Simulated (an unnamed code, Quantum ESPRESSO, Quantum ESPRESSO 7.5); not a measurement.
# Work function of Li(110), 5 layers, one monolayer of Mg on longbridge sites

How much energy does it take to lift an electron out of Li(110), 5 layers, one monolayer of Mg on longbridge sites, and how far do the settings matter?

Method: plane-wave DFT, PBE, GBRV ultrasoft pseudopotentials (geometry and cross-check by the unnamed code with PAW datasets; geometry under PBE), in Quantum ESPRESSO 7.5.

## 1. Set-up

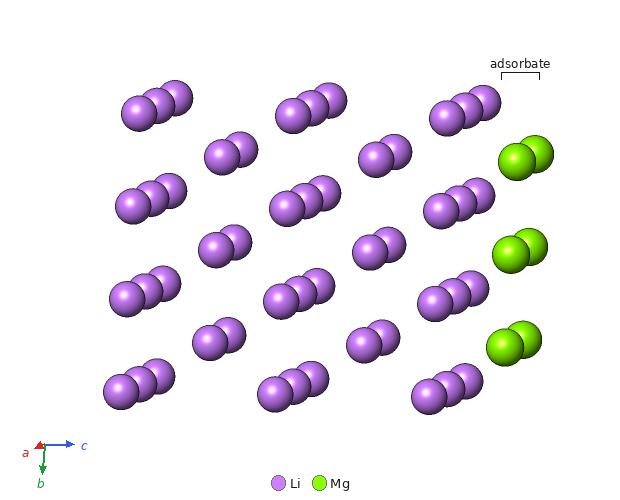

Start, viewed from the side, with the c axis across the page; lithium purple, magnesium green. 2×3×1 cells are drawn. Some periodic images of atoms are drawn too.

The cell holds 6 atoms: 5 Li and 1 Mg. Its edges and angles: a = 3.022 Å, b = 3.022 Å, c = 28.871 Å, α = 90.0°, β = 90.0°, γ = 70.5°. It derives from Li. Vacuum lies along c.

## 2. Relaxation with the unnamed code

A relaxation in the unnamed code fixes the structure of this slab for the runs on it.

File input.yaml:

```yaml
crystal:
  lattice:
    - [2.4678026663, -1.745, 0.0]
    - [2.4678026663, 1.745, 0.0]
    - [0.0, 0.0, 28.8712106654]
  atoms:
    - { symbol: Li, position: [0.0, 0.0, 0.2874836146] }
    - { symbol: Li, position: [0.5, 0.5, 0.3729598593] }
    - { symbol: Li, position: [0.0, 0.0, 0.4584361039] }
    - { symbol: Li, position: [0.5, 0.5, 0.5439123486] }
    - { symbol: Li, position: [0.0, 0.0, 0.6293885932] }
    - { symbol: Mg, position: [0.5, 0.5, 0.7002969989] }
kpoints:
  mp_grid: { grid: [8, 8, 1] }
hamiltonian:
  xc: pbe
scf:
  occupations: { method: fermi_dirac, width: 0.1 }
  convergence: { dr2_threshold: 1.0e-08 }
efield:
  axis: 3
  dipole_correction: true
  ramp_position: 0.97
  ramp_width: 0.04
relax:
  f_tol: 0.01
  constraints: [{ sites: [0, 1, 2] }]
output:
  write_potential: true
  write_density: true
  volumetric_format: npy
```

Launch:

```
> dft run input.yaml --threads 2 --pin off --max-ram 4096MiB --backend cpu --events-out ev --progress --plain --runs-dir out
```

Numbers of over 12 decimals in the logs are rounded to 6 here.

The log of the run:

```text
Engine: dft, aarch64-unknown-linux-gnu
Pseudopotentials: kind: paw
Pseudopotential: Li, paw, valence charge 3, recommended cutoff 420 eV (normal), Li.paw
Pseudopotential: Mg, paw, valence charge 10, recommended cutoff 420 eV (normal), Mg.paw
Functional definition: PBE
  parameter kappa = 0.804
  parameter beta = 0.066725
  exchange = pbe_x(kappa = kappa, mu = beta*pi^2/3)
  correlation = pbe_c(beta = beta)
Crystal: 6 atoms, lattice volume = 248.657 Å³
Basis set: ecut = 420 eV, 4797 PW (Γ), exchange–correlation on 48×48×400 points (8 copies of the dense FFT grid, shifted against one another)
Bands: 19, of which v1, the nominal top of the filled ones, is band 13 counted from 1 (12 counted from 0)
Symmetry: 4 space group operations
Space group: Cmm2 (ITA 35), of the structure as read, at distance tolerance 6.3e-5 Å
k-points: 21 of 64
Non-local potential: Li, projectors of the file, l = 0: 3, l = 1: 2, l = 2: 1
Non-local potential: Mg, projectors of the file, l = 0: 3, l = 1: 2, l = 2: 1
PAW form: soft (Blöchl's): semilocal exchange-correlation on the pseudo side does not see the compensation charge
PAW one-centre angular grid: Li, 110 points (default); XC on 64 Gauss nodes
PAW one-centre angular grid: Mg, 110 points (default); XC on 64 Gauss nodes
Initial density: superposition of atomic densities (neutral atoms: chi_scale 0, normalization atom), corrected by the library's trained network
Initial wavefunctions: pseudopotential atomic-orbital guess
Functional: x = pbe(κ = 0.804, μ = 0.219515), c = pbe(β = 0.066725)
SCF iter   1: F=—  HF=-2946.645647 eV  |F-HF|=—  |Δ(HF+E_count)|=         —  Δρ=1.58e-3  dr2=5.52e-1  ethr=1.77e-3  p=0.004 e·Å  D=2.65e-3 V/Å  ΔV_dip=-0.08 eV  dr2_dipole=4.36e-1  V_vac-E_F(+/−)=3.20/3.28 eV  ⟨swp⟩=8.3  Hψ=2439  notcnv=0
efield: sawtooth ramp at fractional position 0.9700 (set: `efield.ramp_position`, or a place that a band, a saddle search or an elastic batch's reference lends), width 0.0400; the density the first Hamiltonian is built on has a dipole p = 0.004 e·Å; the dipole correction subtracts the counter field D = 2.65e-3 V/Å, which shifts the + side's vacuum level by -0.08 eV against the − side's; the planar-averaged density in the ramp window peaks in size at 3.1e-5 e/Å³
preconditioner: auto → LDOS  [metal: Δε(μ)=0.096 eV  Ē_g=4.094 eV  σ=0.100 eV  W_gap=0.23  n_scr=16 (ndim 8)  ℏωp=6.2 eV  f_vac=0.430  D(μ)=2.96/eV (n_scr^D=12)  β→1.0]
SCF iter   2: F=—  HF=-2946.629969 eV  |F-HF|=—  |Δ(HF+E_count)|=   1.57e-2  Δρ=4.41e-4  dr2=2.18e-3  ethr=1.77e-3  p=-0.016 e·Å  D=-1.16e-2 V/Å  ΔV_dip=0.34 eV  dr2_dipole=7.14e-5  V_vac-E_F(+/−)=3.60/3.27 eV  ⟨swp⟩=1.4  Hψ=585  notcnv=0
SCF iter   3: F=—  HF=-2946.630126 eV  |F-HF|=—  |Δ(HF+E_count)|=   1.58e-4  Δρ=1.85e-4  dr2=1.82e-4  ethr=8.73e-6  p=-0.017 e·Å  D=-1.26e-2 V/Å  ΔV_dip=0.36 eV  dr2_dipole=8.13e-5  V_vac-E_F(+/−)=3.64/3.28 eV  ⟨swp⟩=2.1  Hψ=610  notcnv=0
SCF iter   4: F=—  HF=-2946.630101 eV  |F-HF|=—  |Δ(HF+E_count)|=   2.53e-5  Δρ=4.80e-5  dr2=1.17e-5  ethr=7.28e-7  p=-0.018 e·Å  D=-1.29e-2 V/Å  ΔV_dip=0.37 eV  dr2_dipole=1.30e-6  V_vac-E_F(+/−)=3.66/3.29 eV  ⟨swp⟩=2.0  Hψ=629  notcnv=0
SCF iter   5: F=—  HF=-2946.630128 eV  |F-HF|=—  |Δ(HF+E_count)|=   2.72e-5  Δρ=1.09e-5  dr2=1.37e-6  ethr=4.66e-8  p=-0.018 e·Å  D=-1.30e-2 V/Å  ΔV_dip=0.38 eV  dr2_dipole=4.39e-8  V_vac-E_F(+/−)=3.67/3.29 eV  ⟨swp⟩=2.0  Hψ=659  notcnv=0
SCF iter   6: F=—  HF=-2946.630107 eV  |F-HF|=—  |Δ(HF+E_count)|=   2.14e-5  Δρ=4.30e-6  dr2=1.51e-7  ethr=5.49e-9  p=-0.018 e·Å  D=-1.31e-2 V/Å  ΔV_dip=0.38 eV  dr2_dipole=9.31e-9  V_vac-E_F(+/−)=3.67/3.29 eV  ⟨swp⟩=2.3  Hψ=557  notcnv=0
SCF iter   7: F=-2946.630107 eV  HF=-2946.630107 eV  |F-HF|=3.52e-9  |Δ(HF+E_count)|=   3.21e-8  Δρ=1.08e-6  dr2=5.78e-9  ethr=4.00e-11  p=-0.018 e·Å  D=-1.31e-2 V/Å  ΔV_dip=0.38 eV  dr2_dipole=3.98e-11  V_vac-E_F(+/−)=3.67/3.29 eV  ⟨swp⟩=6.4  Hψ=2266  notcnv=0
SCF 1 converged in 7 iterations: F = -2946.630107 eV  dr2 = 5.78e-9
  greatest PAW one-centre occupation: 1.000 electrons in one spin orbital (limit 2), on the Mg atom at site 5 (counted from 0), in its partial waves of l = 0
relax step   1: F+E_penalty+E_count = -2946.63010677 eV  Δ(F+E_penalty+E_count) = +0.000e0 eV  max|allowed force component| = 5.550e-1 eV/Å  Δτ_max = 0.0000 Å  (7 SCF iters, accepted)
Initial density: handed on by an earlier stage of this run
Initial wavefunctions: those handed on with the density
iter 1 solved again at ethr=1.28e-3 eV; its pass at ethr=3.10e-3 eV (dr2=3.20e-1 eV) is discarded
SCF iter   1: F=—  HF=-2946.745612 eV  |F-HF|=—  |Δ(HF+E_count)|=         —  Δρ=3.11e-3  dr2=2.95e-1  ethr=1.28e-3  p=-0.018 e·Å  D=-1.31e-2 V/Å  ΔV_dip=0.38 eV  dr2_dipole=3.38e-3  V_vac-E_F(+/−)=3.69/3.31 eV  ⟨swp⟩=1.0  Hψ=2222  notcnv=0  defer=1
efield: sawtooth ramp at fractional position 0.9700 (set: `efield.ramp_position`, or a place that a band, a saddle search or an elastic batch's reference lends), width 0.0400; the density the first Hamiltonian is built on has a dipole p = -0.018 e·Å; the dipole correction subtracts the counter field D = -1.31e-2 V/Å, which shifts the + side's vacuum level by +0.38 eV against the − side's; the planar-averaged density in the ramp window peaks in size at 5.1e-7 e/Å³
preconditioner: auto → LDOS  [metal: Δε(μ)=0.043 eV  Ē_g=4.014 eV  σ=0.100 eV  W_gap=0.11  n_scr=16 (ndim 8)  ℏωp=6.2 eV  f_vac=0.421  D(μ)=2.86/eV (n_scr^D=12)  β→1.0]
SCF iter   2: F=—  HF=-2946.706243 eV  |F-HF|=—  |Δ(HF+E_count)|=   3.94e-2  Δρ=1.35e-3  dr2=1.23e-2  ethr=1.18e-3  p=-0.024 e·Å  D=-1.73e-2 V/Å  ΔV_dip=0.50 eV  dr2_dipole=6.48e-5  V_vac-E_F(+/−)=3.79/3.29 eV  ⟨swp⟩=2.3  Hψ=579  notcnv=0  defer=1
SCF iter   3: F=—  HF=-2946.707950 eV  |F-HF|=—  |Δ(HF+E_count)|=   1.71e-3  Δρ=2.39e-4  dr2=6.15e-4  ethr=4.92e-5  p=-0.022 e·Å  D=-1.60e-2 V/Å  ΔV_dip=0.46 eV  dr2_dipole=2.58e-4  V_vac-E_F(+/−)=3.76/3.30 eV  ⟨swp⟩=2.0  Hψ=682  notcnv=0  defer=1
SCF iter   4: F=—  HF=-2946.707987 eV  |F-HF|=—  |Δ(HF+E_count)|=   3.67e-5  Δρ=6.74e-5  dr2=1.80e-5  ethr=2.46e-6  p=-0.023 e·Å  D=-1.64e-2 V/Å  ΔV_dip=0.47 eV  dr2_dipole=9.38e-8  V_vac-E_F(+/−)=3.77/3.30 eV  ⟨swp⟩=1.5  Hψ=421  notcnv=0  defer=1
SCF iter   5: F=—  HF=-2946.708027 eV  |F-HF|=—  |Δ(HF+E_count)|=   3.99e-5  Δρ=1.79e-5  dr2=7.34e-7  ethr=7.22e-8  p=-0.022 e·Å  D=-1.64e-2 V/Å  ΔV_dip=0.47 eV  dr2_dipole=1.97e-8  V_vac-E_F(+/−)=3.77/3.30 eV  ⟨swp⟩=2.0  Hψ=536  notcnv=0  defer=1
[...]
preconditioner: auto → LDOS  [metal: Δε(μ)=0.046 eV  Ē_g=4.040 eV  σ=0.100 eV  W_gap=0.11  n_scr=16 (ndim 8)  ℏωp=6.2 eV  f_vac=0.420  D(μ)=2.78/eV (n_scr^D=12)  β→1.0]
SCF iter   2: F=—  HF=-2946.710521 eV  |F-HF|=—  |Δ(HF+E_count)|=   1.84e-3  Δρ=2.58e-4  dr2=2.41e-3  ethr=8.39e-5  p=-0.022 e·Å  D=-1.62e-2 V/Å  ΔV_dip=0.47 eV  dr2_dipole=1.02e-3  V_vac-E_F(+/−)=3.77/3.31 eV  ⟨swp⟩=1.2  Hψ=572  notcnv=0  defer=1
SCF iter   3: F=—  HF=-2946.710580 eV  |F-HF|=—  |Δ(HF+E_count)|=   5.89e-5  Δρ=5.18e-5  dr2=5.41e-5  ethr=9.62e-6  p=-0.023 e·Å  D=-1.65e-2 V/Å  ΔV_dip=0.48 eV  dr2_dipole=3.04e-5  V_vac-E_F(+/−)=3.77/3.30 eV  ⟨swp⟩=1.0  Hψ=399  notcnv=0  defer=1
SCF iter   4: F=—  HF=-2946.710600 eV  |F-HF|=—  |Δ(HF+E_count)|=   2.00e-5  Δρ=1.31e-5  dr2=7.36e-6  ethr=2.16e-7  p=-0.023 e·Å  D=-1.66e-2 V/Å  ΔV_dip=0.48 eV  dr2_dipole=4.07e-6  V_vac-E_F(+/−)=3.78/3.30 eV  ⟨swp⟩=1.7  Hψ=419  notcnv=0  defer=1
SCF iter   5: F=—  HF=-2946.710578 eV  |F-HF|=—  |Δ(HF+E_count)|=   2.19e-5  Δρ=4.11e-6  dr2=7.20e-7  ethr=2.94e-8  p=-0.023 e·Å  D=-1.65e-2 V/Å  ΔV_dip=0.48 eV  dr2_dipole=4.59e-7  V_vac-E_F(+/−)=3.78/3.30 eV  ⟨swp⟩=1.1  Hψ=401  notcnv=0  defer=1
SCF iter   6: F=—  HF=-2946.710578 eV  |F-HF|=—  |Δ(HF+E_count)|=   1.28e-8  Δρ=3.43e-6  dr2=2.62e-8  ethr=2.88e-9  p=-0.023 e·Å  D=-1.65e-2 V/Å  ΔV_dip=0.48 eV  dr2_dipole=6.83e-9  V_vac-E_F(+/−)=3.77/3.30 eV  ⟨swp⟩=1.8  Hψ=460  notcnv=0  defer=1
SCF iter   7: F=-2946.710578 eV  HF=-2946.710578 eV  |F-HF|=1.44e-9  |Δ(HF+E_count)|=   1.10e-8  Δρ=5.50e-7  dr2=1.34e-9  ethr=4.00e-11  p=-0.023 e·Å  D=-1.65e-2 V/Å  ΔV_dip=0.48 eV  dr2_dipole=6.40e-10  V_vac-E_F(+/−)=3.77/3.30 eV  ⟨swp⟩=7.9  Hψ=2005  notcnv=0
SCF 3 converged in 7 iterations: F = -2946.710578 eV  dr2 = 1.34e-9
relax step   3: F+E_penalty+E_count = -2946.71057834 eV  Δ(F+E_penalty+E_count) = -2.574e-3 eV  max|allowed force component| = 7.779e-3 eV/Å  Δτ_max = 0.0515 Å  (7 SCF iters, accepted)
[...]
relax step   4: F+E_penalty+E_count = -2946.71069838 eV  Δ(F+E_penalty+E_count) = -1.200e-4 eV  max|allowed force component| = 2.833e-3 eV/Å  Δτ_max = 0.0194 Å  (7 SCF iters, accepted)
SCF iter   1: F=—  HF=-2946.710784 eV  |F-HF|=—  |Δ(HF+E_count)|=         —  Δρ=1.37e-4  dr2=1.40e-3  ethr=6.18e-5  p=-0.023 e·Å  D=-1.67e-2 V/Å  ΔV_dip=0.48 eV  dr2_dipole=3.33e-6  V_vac-E_F(+/−)=3.77/3.29 eV  ⟨swp⟩=2.9  Hψ=1016  notcnv=0  defer=1
efield: sawtooth ramp at fractional position 0.9700 (set: `efield.ramp_position`, or a place that a band, a saddle search or an elastic batch's reference lends), width 0.0400; the density the first Hamiltonian is built on has a dipole p = -0.023 e·Å; the dipole correction subtracts the counter field D = -1.67e-2 V/Å, which shifts the + side's vacuum level by +0.48 eV against the − side's; the planar-averaged density in the ramp window peaks in size at 4.8e-7 e/Å³
preconditioner: auto → LDOS  [metal: Δε(μ)=0.042 eV  Ē_g=4.033 eV  σ=0.100 eV  W_gap=0.10  n_scr=16 (ndim 8)  ℏωp=6.2 eV  f_vac=0.420  D(μ)=2.79/eV (n_scr^D=12)  β→1.0]
SCF iter   2: F=—  HF=-2946.710734 eV  |F-HF|=—  |Δ(HF+E_count)|=   4.99e-5  Δρ=3.96e-5  dr2=1.70e-4  ethr=5.60e-6  p=-0.023 e·Å  D=-1.67e-2 V/Å  ΔV_dip=0.48 eV  dr2_dipole=1.22e-4  V_vac-E_F(+/−)=3.78/3.30 eV  ⟨swp⟩=1.0  Hψ=567  notcnv=0  defer=1
SCF iter   3: F=—  HF=-2946.710734 eV  |F-HF|=—  |Δ(HF+E_count)|=   2.75e-8  Δρ=9.84e-6  dr2=1.23e-6  ethr=6.79e-7  p=-0.023 e·Å  D=-1.68e-2 V/Å  ΔV_dip=0.48 eV  dr2_dipole=2.48e-8  V_vac-E_F(+/−)=3.78/3.29 eV  ⟨swp⟩=1.0  Hψ=399  notcnv=0  defer=1
SCF iter   4: F=—  HF=-2946.710726 eV  |F-HF|=—  |Δ(HF+E_count)|=   8.10e-6  Δρ=2.93e-6  dr2=6.20e-8  ethr=4.91e-9  p=-0.023 e·Å  D=-1.68e-2 V/Å  ΔV_dip=0.48 eV  dr2_dipole=3.20e-8  V_vac-E_F(+/−)=3.78/3.29 eV  ⟨swp⟩=3.1  Hψ=710  notcnv=0  defer=1
SCF iter   5: F=-2946.710726 eV  HF=-2946.710726 eV  |F-HF|=1.01e-8  |Δ(HF+E_count)|=   2.41e-8  Δρ=1.70e-6  dr2=8.08e-9  ethr=4.00e-11  p=-0.023 e·Å  D=-1.68e-2 V/Å  ΔV_dip=0.48 eV  dr2_dipole=3.66e-9  V_vac-E_F(+/−)=3.78/3.29 eV  ⟨swp⟩=8.1  Hψ=2155  notcnv=0
SCF 5 converged in 5 iterations: F = -2946.710726 eV  dr2 = 8.08e-9
relax step   5: F+E_penalty+E_count = -2946.71072564 eV  Δ(F+E_penalty+E_count) = -2.726e-5 eV  max|allowed force component| = 8.555e-4 eV/Å  Δτ_max = 0.0147 Å  (5 SCF iters, accepted)
NSCF: frozen V_eff on 21 k-points
the band table was solved once a step of the walk had ended and its energy, with any forces and stress, was formed, with the checks that follow a solve (2854 applications of the Hamiltonian). They found nothing against the state; the energy, forces and stress were not computed again (output.eigenvalues in the input reference)
WARN: The output density's exchange-correlation potential varies sharply where the density is thin. Do not read a vacuum level from v_tot or v_xc, or from such a field of the output density. On a cell that repeats whose density bears no net charge and no dipole along the vacuum's axis use v_es (v_loc + v_h of the components); under efield.dipole_correction with no amplitude use v_es + v_field, which holds any externa [...]
SCF converged after 5 iterations
Free energy (F): -2946.710726 eV
Harris-Foulkes:  -2946.710726 eV  (|F-HF|=1.01e-8)
Internal energy: -2946.615924 eV  (E = F + TS)
E sigma→0 (E₀):  -2946.663325 eV
Entropy (-TS):   -0.094802 eV (-15.800 meV/atom)
Fermi energy:    -0.735811 eV
Dipole field:    D = -0.016703 V/Å  (p = -0.022953 e·Å, saw-weighted, corrected)
Work function:   Φ+ = 3.7770 eV   Φ− = 3.2948 eV
Levels:          The Fermi level and band energies are counted from a zero that moves with the ramp; work functions are not
--- Per-component energies (eV) ---
  E_band       = -905.562366
  E_kinetic    = 179.477662
  E_local      = -10035.172970  (includes V_loc(G=0)·N_el)
  E_nonlocal   = -70.370110
  E_hartree    = 4605.730959
  E_xc         = -77.656184
  E_vxc        = -99.993948  (∫ρ·V_xc dr)
  E_paw        = -397.711401  (= ΣΔE_a)
  E_vpaw       = -91.790679  (= ΣTr[D̂ρ^β])
  E_aug_tail   = 0.000057  (compensation charges beyond the density's cutoff)
  E_efield     = 0.000192  (sawtooth field / dipole correction)
  E_vefield    = 0.819243  (∫n·V_field dr)
  E_ewald      = 2849.085872
  E_smearing   = -0.094802  (= −TS)
  E_closure    = -0.000000  (closes the sum)
  Σ components = -2946.710726   (vs F -2946.710726, Δ=0.00e0)
--- Forces (eV/Å), atoms counted from 1 ---
  atom   1  Li     0.00000000     0.00000000     0.09193436
  atom   2  Li     0.00000000     0.00000000    -0.04968779
  atom   3  Li     0.00000000     0.00000000    -0.04279481
  atom   4  Li     0.00000000     0.00000000     0.00081602
  atom   5  Li     0.00000000     0.00000000    -0.00085547
  atom   6  Mg     0.00000000     0.00000000     0.00057671
  max |Σ_I F_I| component: 1.10e-5 eV/Å
--- Band table (eV; the first three rows and the last of 21) ---
  k-point 0: bands = [... 9 lower, -5.9541, -4.1084, -3.6593, -2.9179, -2.0388, -1.1651, -0.5399, 2.0834, ... 2 higher]
  k-point 1: bands = [... 9 lower, -5.6737, -3.8896, -3.4390, -2.6940, -1.8061, -0.9116, -0.2597, 2.2933, ... 2 higher]
  k-point 2: bands = [... 9 lower, -4.8408, -3.2334, -2.7828, -2.0361, -1.1344, -0.1818, 0.5725, 2.5867, ... 2 higher]
  k-point 20: bands = [... 9 lower, -0.8528, -0.2691, 0.3261, 0.5742, 1.2563, 2.3614, 2.4230, 2.6753, ... 2 higher]
--- Relaxed structure (5 steps of the walk, 5 accepted, 0 SCFs on fresh bases) ---
  F+E_penalty+E_count = -2946.71072564 eV   max|allowed force component| = 8.555e-4 eV/Å
  atoms:
    - { symbol: Li, position: [0.0, 0.0, 0.287484] }
    - { symbol: Li, position: [0.5, 0.5, 0.372960] }
    - { symbol: Li, position: [0.0, 0.0, 0.458436] }
    - { symbol: Li, position: [0.5, 0.5, 0.542553] }
    - { symbol: Li, position: [0.0, 0.0, 0.625495] }
    - { symbol: Mg, position: [0.5, 0.5, 0.708725] }
```

It took 20 s on 2 threads of Arm Neoverse V2, shared host; peak memory 0.44 GiB; 36 s of CPU time.

Step by step:

| step | energy less that of the first step (eV) | largest force component (eV/Å) |
| --- | --- | --- |
| 1 | 0.0000 | 0.5550 |
| 2 | -0.0779 | 0.0881 |
| 3 | -0.0805 | 0.0078 |
| 4 | -0.0806 | 0.0028 |
| 5 | -0.0806 | 0.0009 |

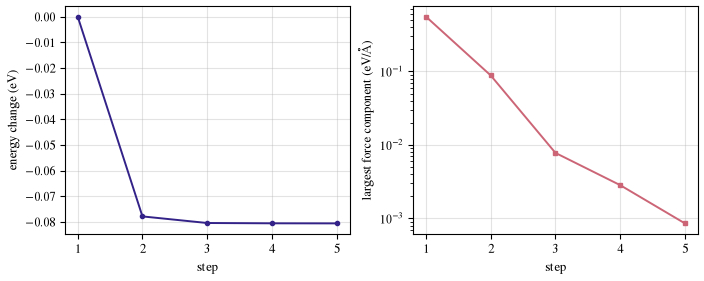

Energy and largest force along the relaxation.

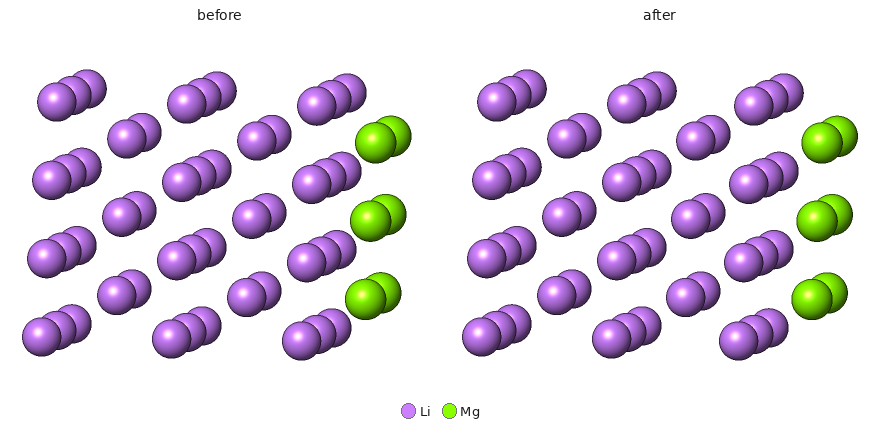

The structure before and after the relaxation, drawn at the same scale.

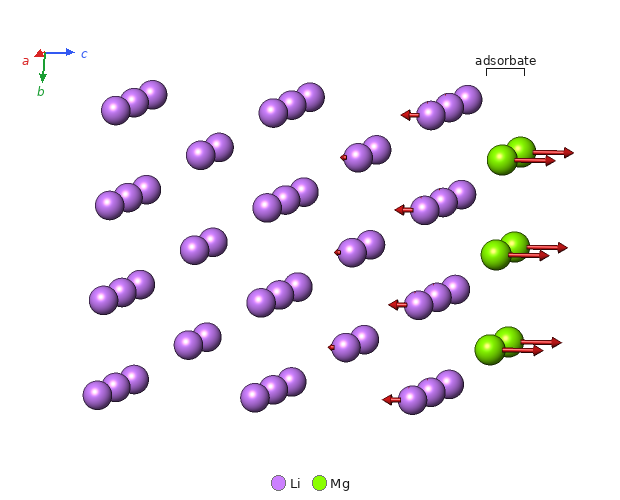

Displacements in the relaxation, exaggerated; the longest in the cell stands for 0.24 Å. 2×3×1 cells are drawn. Some periodic images of atoms are drawn too.

The atoms that moved most (Å):

| atom | dx | dy | dz | length |
| --- | --- | --- | --- | --- |
| Mg6 | 0.000 | 0.000 | 0.243 | 0.243 |
| Li5 | 0.000 | 0.000 | -0.112 | 0.112 |
| Li4 | 0.000 | 0.000 | -0.039 | 0.039 |

Final coordinates:

```cif
data_structure
_symmetry_space_group_name_H-M 'P 1'
_symmetry_Int_Tables_number 1
_cell_length_a 3.0224
_cell_length_b 3.0224
_cell_length_c 28.8712
_cell_angle_alpha 90.000
_cell_angle_beta 90.000
_cell_angle_gamma 70.529
_cell_volume 248.66
loop_
_atom_site_label
_atom_site_type_symbol
_atom_site_fract_x
_atom_site_fract_y
_atom_site_fract_z
_atom_site_occupancy
Li1 Li 0.00000 0.00000 0.28748 1
Li2 Li 0.50000 0.50000 0.37296 1
Li3 Li 0.00000 0.00000 0.45844 1
Li4 Li 0.50000 0.50000 0.54255 1
Li5 Li 0.00000 0.00000 0.62550 1
Mg6 Mg 0.50000 0.50000 0.70873 1
```

The relaxation lowers the energy by 13 meV an atom. Held were the atoms numbered 1, 2 and 3; the forces quoted are those on the free ones.

Read from the output:

```
free energy                     : -2946.7107 eV
energy at zero smearing         : -2946.6633 eV
smearing term TS                : 0.09480 eV
Fermi energy                    : -0.7358 eV
symmetry operations             : 4
work function of the upper face : 3.777 eV
work function of the lower face : 3.295 eV
dipole along the normal         : -0.02295 e·Å
```

[end of part 1 of 6]

[Logs are printed without paths, hosts, clocks, repeated set-up lines and the standing remarks that a program may print on its own settings, such as how far it seeks lower states.]

[Hosts, paths, dates, database ids (printed as entryN), source tags and the programs' standing remarks are cut or masked in the printed files.]

[Maps of the electrostatic potential energy from the unnamed code leave out the sawtooth potential of an applied field or a dipole correction, so their vacuum need not be flat; planar profiles and work functions include it.]
